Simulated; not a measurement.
## Single-point calculation, with input and output: SrMg

The run: single-point calculation of SrMg (2 atoms in the cell). Method and program: DFT, PBEsol, plane waves, PAW, no spin polarisation.

The structure was built on a prototype by a generator; it need not be a known phase.

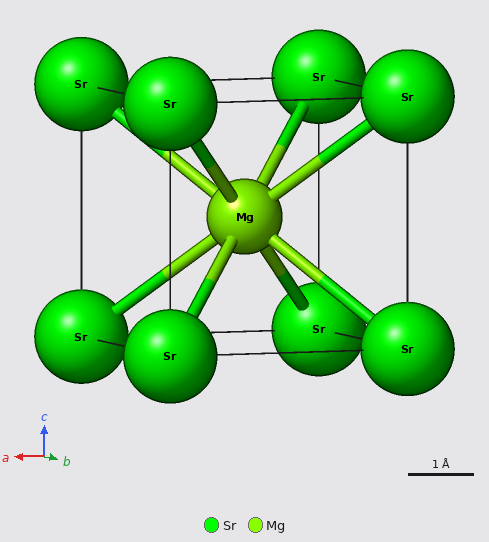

*The structure (ball-and-stick view of the cell of the calculation, seen at an oblique angle). An atom can appear more than once, as a periodic image.*

Near neighbours in the periodic cell (some may lie outside the picture): Sr has 8 Mg at 3.38 Å; Mg has 8 Sr at 3.38 Å.

### Input file
```yaml
crystal:
  lattice:
    - [3.9, 0.0, 0.0]
    - [0.0, 3.9, 0.0]
    - [0.0, 0.0, 3.9]
  atoms:
    - { symbol: Sr, position: [0.0, 0.0, 0.0] }
    - { symbol: Mg, position: [0.5, 0.5, 0.5] }
basis:
  ecutwfc: 500
  ecutrho_ratio: 4
kpoints:
  mp_grid: { grid: [10, 10, 10] }
hamiltonian:
  xc: pbesol
scf:
  occupations: { method: gaussian, width: 0.05 }
output:
  forces: true
  stress: true
```

Run on 4 threads of Arm Neoverse V1, 24 GiB of memory available, shared host.

Command:
```bash
dft run input.yaml --threads 4 --pin off --max-ram 9216MiB --backend cpu --events-out ev --progress --plain --runs-dir out
```

### What the program printed
```
Engine: dft, aarch64-unknown-linux-gnu
Pseudopotentials: kind: paw
Pseudopotential: Sr, paw, valence charge 10, recommended cutoff 420 eV (normal), Sr.paw
Pseudopotential: Mg, paw, valence charge 10, recommended cutoff 420 eV (normal), Mg.paw
Functional definition: PBEsol
  exchange = pbesol_x
  correlation = pbesol_c
Crystal: 2 atoms, lattice volume = 59.319 Å³
Basis set: ecut = 500 eV, 1503 PW (Γ), exchange–correlation on 60×60×60 points (8 copies of the dense FFT grid, shifted against one another)
Bands: 14, of which v1, the nominal top of the filled ones, is band 10 counted from 1 (9 counted from 0)
Symmetry: 48 space group operations
Space group: Pm-3m (ITA 221), of the structure as read, at distance tolerance 3.9e-5 Å
k-points: 56 of 1000
Non-local potential: Sr, projectors of the file, l = 0: 3, l = 1: 2, l = 2: 2
Non-local potential: Mg, projectors of the file, l = 0: 3, l = 1: 2, l = 2: 1
PAW form: soft (Blöchl's): semilocal exchange-correlation on the pseudo side does not see the compensation charge
PAW frozen core: Sr, regenerated for the run's functional, and the local potential with it (the file was generated under x = pbe(κ = 0.804, μ = 0.2195149727645171), c = pbe(β = 0.06672455060314922))
PAW frozen core: Mg, regenerated for the run's functional, and the local potential with it (the file was generated under x = pbe(κ = 0.804, μ = 0.2195149727645171), c = pbe(β = 0.06672455060314922))
PAW one-centre angular grid: Sr, 110 points (default); XC on 64 Gauss nodes
PAW one-centre angular grid: Mg, 110 points (default); XC on 64 Gauss nodes
Initial density: superposition of atomic densities (neutral atoms: chi_scale 0, normalization atom), corrected by the library's trained network
Initial wavefunctions: pseudopotential atomic-orbital guess
Functional: x = pbesol(κ = 0.804, μ = 0.12345679012345678), c = pbesol(β = 0.046)
SCF iter   1: F=—  HF=-5404.249243 eV  |F-HF|=—  |Δ(HF+E_count)|=         —  Δρ=1.81e-3  dr2=9.14e-4  ethr=1.77e-3  ⟨swp⟩=6.9  Hψ=5058  notcnv=0
preconditioner: auto → none  [insulator: Δε(μ)=0.103 eV  Ē_g=4.191 eV  σ=0.050 eV  W_gap=0.85  n_scr=6 (ndim 8)  ℏωp=9.6 eV  f_vac=0.000  D(μ)=0.89/eV (n_scr^D=6)  ε∞_Penn≈6.3]
SCF iter   2: F=—  HF=-5404.248959 eV  |F-HF|=—  |Δ(HF+E_count)|=   2.84e-4  Δρ=6.35e-4  dr2=1.04e-4  ethr=4.57e-6  ⟨swp⟩=3.0  Hψ=1973  notcnv=0  defer=1
SCF iter   3: F=—  HF=-5404.248967 eV  |F-HF|=—  |Δ(HF+E_count)|=   8.23e-6  Δρ=1.39e-4  dr2=4.21e-6  ethr=5.19e-7  ⟨swp⟩=2.0  Hψ=1333  notcnv=0  defer=1
SCF iter   4: F=—  HF=-5404.248945 eV  |F-HF|=—  |Δ(HF+E_count)|=   2.23e-5  Δρ=3.16e-5  dr2=6.55e-7  ethr=2.11e-8  ⟨swp⟩=2.0  Hψ=1338  notcnv=0  defer=1
iter 5 did not close the SCF: its close was put off for the readings that it lacked (scf_convergence_deferred on its scf_iter line)
SCF iter   5: F=-5404.248945 eV  HF=-5404.248945 eV  |F-HF|=1.24e-8  |Δ(HF+E_count)|=   3.47e-7  Δρ=7.37e-6  dr2=1.08e-8  ethr=3.27e-9  ⟨swp⟩=2.0  Hψ=1281  notcnv=0  defer=1
SCF iter   6: F=-5404.248945 eV  HF=-5404.248945 eV  |F-HF|=1.27e-9  |Δ(HF+E_count)|=   7.78e-9  Δρ=2.64e-6  dr2=1.54e-9  ethr=5.39e-11  ⟨swp⟩=3.0  Hψ=2844  notcnv=0
SCF 1 converged in 6 iterations: F = -5404.248945 eV  dr2 = 1.54e-9
  greatest PAW one-centre occupation: 1.000 electrons in one spin orbital (limit 2), on the Mg atom at site 1 (counted from 0), in its partial waves of l = 0
SCF converged after 6 iterations
Free energy (F): -5404.248945 eV
Harris-Foulkes:  -5404.248945 eV  (|F-HF|=1.27e-9)
Internal energy: -5404.247834 eV  (E = F + TS)
E sigma→0 (E₀):  -5404.248389 eV
Entropy (-TS):   -0.001111 eV (-0.555 meV/atom)
Fermi energy:    7.048544 eV
--- Per-component energies (eV) ---
  E_band       = -446.393325
  E_kinetic    = 321.085918
  E_local      = -2312.178521  (includes V_loc(G=0)·N_el)
  E_nonlocal   = 300.682719
  E_hartree    = 755.181966
  E_xc         = -199.764743
  E_vxc        = -197.993216  (∫ρ·V_xc dr)
  E_paw        = -2925.764497  (= ΣΔE_a)
  E_vpaw       = -68.354264  (= ΣTr[D̂ρ^β])
  E_aug_tail   = -0.000002  (compensation charges beyond the density's cutoff)
  E_ewald      = -1343.683884
  E_core_change = 0.193210  (= ΣΔE_core)
  E_smearing   = -0.001111  (= −TS)
  E_closure    = -0.000000  (closes the sum)
  Σ components = -5404.248945   (vs F -5404.248945, Δ=0.00e0)
--- Forces (eV/Å), atoms counted from 1 ---
  atom   1  Sr    -0.00000000     0.00000000     0.00000000
  atom   2  Mg     0.00000000    -0.00000000     0.00000000
  max |Σ_I F_I| component: 5.26e-29 eV/Å
--- Stress (GPa, compression-positive) ---
        4.884024      -0.000000       0.000000
       -0.000000       4.884024       0.000000
        0.000000       0.000000       4.884024
  P = ⅓ Tr σ = 4.8840 GPa (48.840 kbar)
```

### Results in brief

- outcome: converged
- space group (tolerance 0.01 Å): Pm-3m (221)
- electrons treated: 20
- free energy: −5404.2489 eV
- Fermi energy: 7.049 eV
- pressure: 4.88 GPa
- largest force (length of the vector): under 0.001 eV/Å
- wall time: 1.5 s (CPU time 4.3 s)
- peak memory: 0.35 GiB

### Remarks

Settings chosen away from the usual ones: hamiltonian.xc = "pbesol", scf.occupations.method = "gaussian", scf.occupations.width = 0.05.
